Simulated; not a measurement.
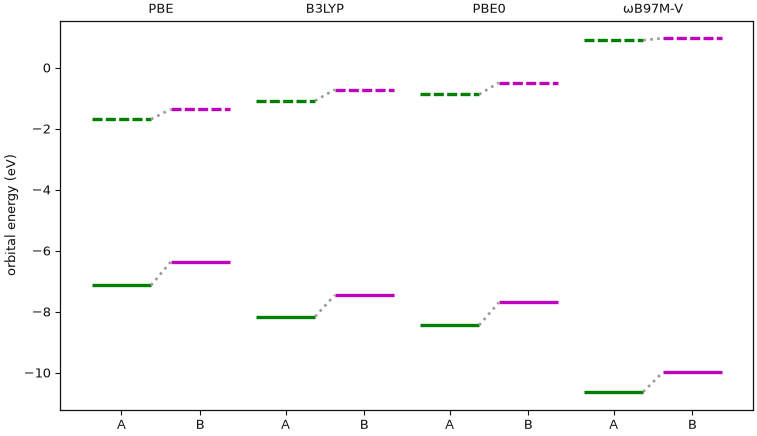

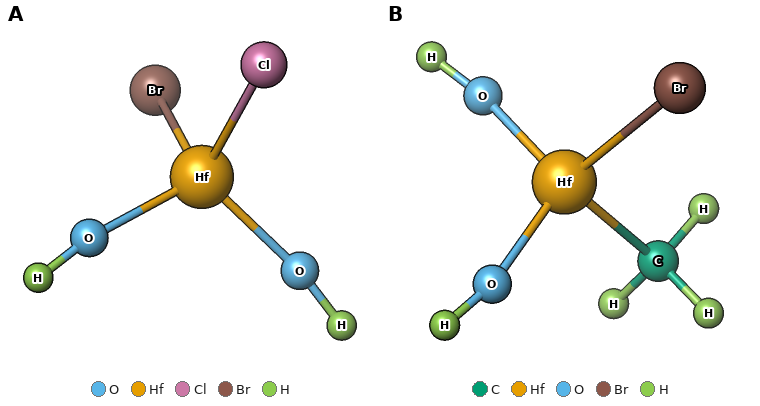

One change: A, HfH₂O₂BrCl (SMILES [OH][Hf]([OH])([Cl])[Br]), becomes B, CH₅BrHfO₂ (SMILES [CH3][Hf]([OH])([OH])[Br]). Cl on Hf is replaced by CH₃. HOMO (solid) and LUMO (dashed) computed in def2-TZVPP at PBE0-D4/def2-TZVP geometries, both minima by their frequencies, gas phase. Empty levels above zero depend strongly on the basis.

What does the change do to HOMO and LUMO?

PBE: the HOMO rises by 0.77 eV, the LUMO rises by 0.33 eV, and the separation goes from 5.44 to 5.00 eV. B3LYP: the HOMO rises by 0.71 eV, the LUMO rises by 0.37 eV, and the separation goes from 7.08 to 6.74 eV. PBE0: the HOMO rises by 0.75 eV, the LUMO rises by 0.39 eV, and the separation goes from 7.57 to 7.21 eV. ωB97M-V: the HOMO rises by 0.65 eV, the LUMO rises by 0.06 eV, and the separation goes from 11.53 to 10.95 eV.

Do the functionals agree on the effect?

They agree on the direction for both levels; the HOMO shift lies between 0.65 and 0.77 eV and the LUMO shift between 0.06 and 0.39 eV, while the separations themselves differ by up to 6.1 eV between functionals.

Note: core potentials past krypton; spin-orbit coupling is left out, and with Hf it can shift these values.
